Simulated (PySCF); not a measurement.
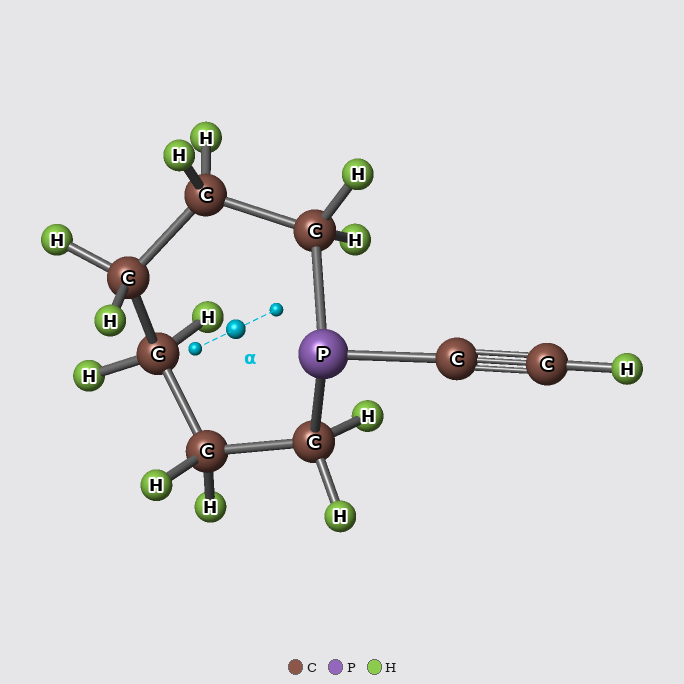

The small points mark where nucleus-independent chemical shifts (NICS) were computed: at the centre of each lettered ring and 1 Å above and below it. Computed geometry: PBE0-D3(BJ)/def2-SVP optimisation. No frequency run is at hand to confirm it as a minimum. Method: GIAO HF/pcSseg-1 NMR shielding, non-relativistic, gas phase (PySCF 2.14.0).

Give NICS(0), NICS(1) and the out-of-plane component NICS(1)zz for each ring (means of the two sides).

| ring | members | NICS(0) | NICS(1) | NICS(1)zz |
| --- | --- | --- | --- | --- |
| α | C6P | −4.1 | −3.2 | 3.5 |

Values in ppm.

> What do the values say about the ring currents?

Ring α: weak, as in a non-aromatic ring. NICS is one index among several.

Cost: the HF/pcSseg-1 NMR shielding run behind this (22 atoms in its input) took 29 s on one thread of Intel Xeon Platinum 8259CL, with a peak memory of 1.1 GiB. The host was shared with other jobs, which can slow a run.
